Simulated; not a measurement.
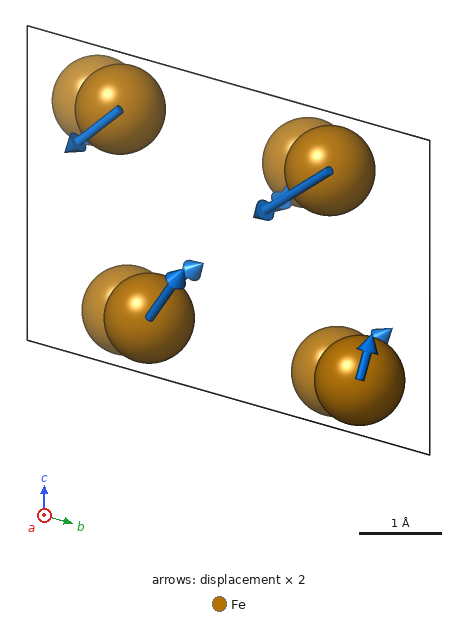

A relaxation of solid Fe (built on the O_12 type) (coarse preliminary run). The starting structure is drawn; blue arrows show the displacements (the part carried along by the change of the cell is left out), magnified 2 times.

Style: ball-and-stick. Shown: the cell of the calculation, along the a axis.

Case: O type (C2/m, No. 12).

These are results of DFT PBE, scalar-relativistic, plane waves, PAW, not measurements.

Input
```yaml
crystal:
  lattice:
    - [4.4573913222, -3.1503745693, 0.0]
    - [4.4573913222, 3.1503745693, 0.0]
    - [-1.8391520972, 0.0, 3.7212338504]
  atoms:
    - { symbol: Fe, position: [0.826, 0.826, 0.174], spin: 0.26 }
    - { symbol: Fe, position: [0.174, 0.174, 0.826], spin: 0.26 }
    - { symbol: Fe, position: [0.248, 0.248, 0.186], spin: 0.27 }
    - { symbol: Fe, position: [0.752, 0.752, 0.814], spin: 0.27 }
    - { symbol: Fe, position: [0.7691, 0.3029, 0.181], spin: 0.22 }
    - { symbol: Fe, position: [0.6971, 0.2309, 0.819], spin: 0.22 }
    - { symbol: Fe, position: [0.2309, 0.6971, 0.819], spin: 0.22 }
    - { symbol: Fe, position: [0.3029, 0.7691, 0.181], spin: 0.22 }
basis:
  ecutwfc: 420
kpoints:
  mp_grid: { grid: [4, 4, 6] }
hamiltonian:
  xc: pbe
scf:
  occupations: { method: gaussian, width: 0.1 }
  lower_state_search: "off"
output:
  forces: true
  stress: true
  eigenvalues: true
  populations: true
magnetization:
  spin_polarized: true
relax:
  adjacent_minimum: "off"
  f_tol: 0.04
  max_steps: 70
  cell: { stress_tol: 0.4 }
```

What happened in the run?

The largest moves relative to the cell, 0.77 Å, are those of Fe3 and Fe4. Fe3 goes along [1 1 1]. Cell: a = b 5.458 → 4.915 Å (−10.0 %), c 4.151 → 3.897 Å (−6.1 %), α 111.2° → 90.0°, β 111.2° → 90.0°, γ 70.5° → 60.0°. Volume −22.0 %. Near-neighbour distances that change, for instance: Fe1–Fe4 1.340 → 2.410 Å, Fe5–Fe6 1.347 → 2.410 Å, Fe5–Fe8 3.363 → 2.458 Å, Fe3–Fe6 3.284 → 2.411 Å. New bonds form: Fe1–Fe3 (3.23 → 2.46 Å), Fe1–Fe4 (3.01 → 2.41 Å), Fe1–Fe5 (2.98 → 2.46 Å), Fe1–Fe6 (2.93 → 2.41 Å). Bond angles that change, for instance: Fe3–Fe5–Fe6 89.7° → 120.6°, Fe1–Fe4–Fe6 89.7° → 59.4°, Fe4–Fe1–Fe5 90.5° → 120.6°. The space group (tolerance 0.01 Å) goes from C2/m (No. 12) to P6_3/mmc (No. 194). After 13 accepted moves (16 points after the start) the energy has fallen by 5011 meV per atom. Largest force component: 52 eV/Å at the start, 0.00089 eV/Å at the end. The pressure goes from 125.22 to 0.05 GPa. The line search rejected the trial step at point 8 of the run. The SCF was repeated twice at an unchanged geometry on a basis and grid sized afresh for the cell, which shifted the energy by 52.4 meV per atom at most. The program noted that the starting moments weren't kept. The run may lie on a higher electronic state than the lowest, so the end point isn't shown to be the ground-state structure.

Run time: the PBE cell relaxation behind this (8 atoms in its input) took 9 min of wall time on 4 threads (processor not recorded). The program was a development build.
